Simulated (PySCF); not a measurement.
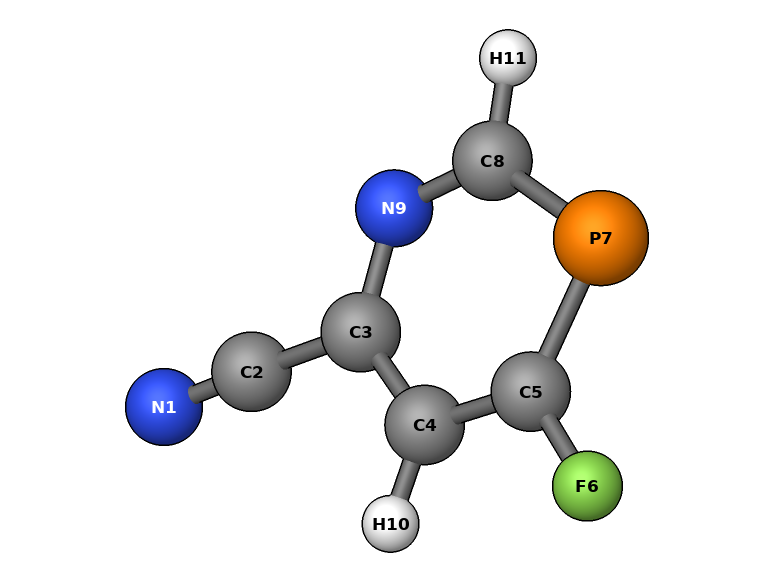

The questions are on isotropic NMR shieldings of the C atoms. Computed geometry: GFN2-xTB optimisation. No frequency run is at hand to confirm it as a minimum. Method: GIAO PBE0/pcSseg-1 NMR shielding, non-relativistic, gas phase (PySCF 2.14.0).

> Which C atom is the most shielded (lowest chemical shift)?

C2 (64.0 ppm).

> Which C atom is the least shielded (highest chemical shift)?

C5 (−33.0 ppm).

> How wide is the range of C shifts?

97.0 ppm.

Give the isotropic NMR shieldings of the C atoms atom by atom.

```csv
atom,σ (ppm)
C2,64.0
C3,46.6
C4,63.0
C5,−33.0
C8,−5.4
```

The geometry is semi-empirical. Around P such bond lengths and angles can be off by a tenth of an ångström or more and by several degrees, and values that hang on the shape move with them.

Time and hardware: the PBE0/pcSseg-1 NMR shielding run behind this (11 atoms in its input) took 52 s on one thread (processor not recorded).
